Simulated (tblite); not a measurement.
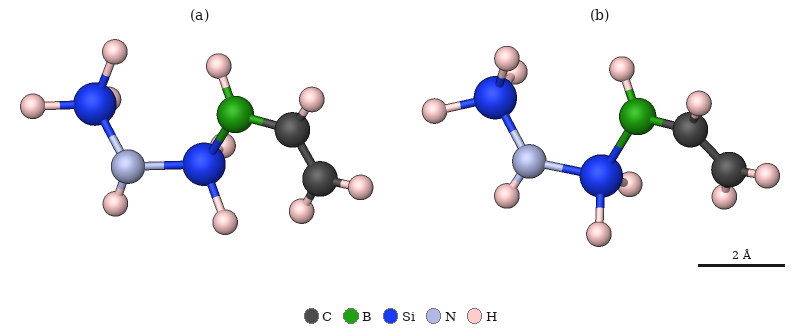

The structure of C2H10BNSi2 before (left) and after (right) a relaxation, at one scale.

A ball-and-stick model, seen at a tilt.

The calculation used GFN2-xTB geometry optimisation, gas phase (tblite). 

Question: Describe what moved and what it gained.

Answer: After 149 geometry steps the energy has fallen by 54.0 kJ/mol. The largest move after the best rigid fit is that of an H atom, 0.92 Å. Largest moves by element: H 0.92 Å, N 0.36 Å, C 0.32 Å, Si 0.30 Å, B 0.21 Å. Some distances before and after: N–Si 1.791 → 1.728 Å, H–N 1.056 → 1.007 Å, N–Si 1.793 → 1.748 Å, H–Si 1.454 → 1.489 Å. Among the angles between lasting bonds that change: Si–N–Si 112.1° → 130.4°, B–Si–H 108.6° → 117.7°, Si–N–H 105.4° → 113.3°. Among other motions, groups turn about B–C by about 25°.

A run of the GFN2-xTB geometry optimisation behind this (16 atoms in its input) took 1.6 s on one thread of Arm Neoverse N1, with a peak memory of 0.18 GiB. The host was shared with other jobs, which can slow a run.
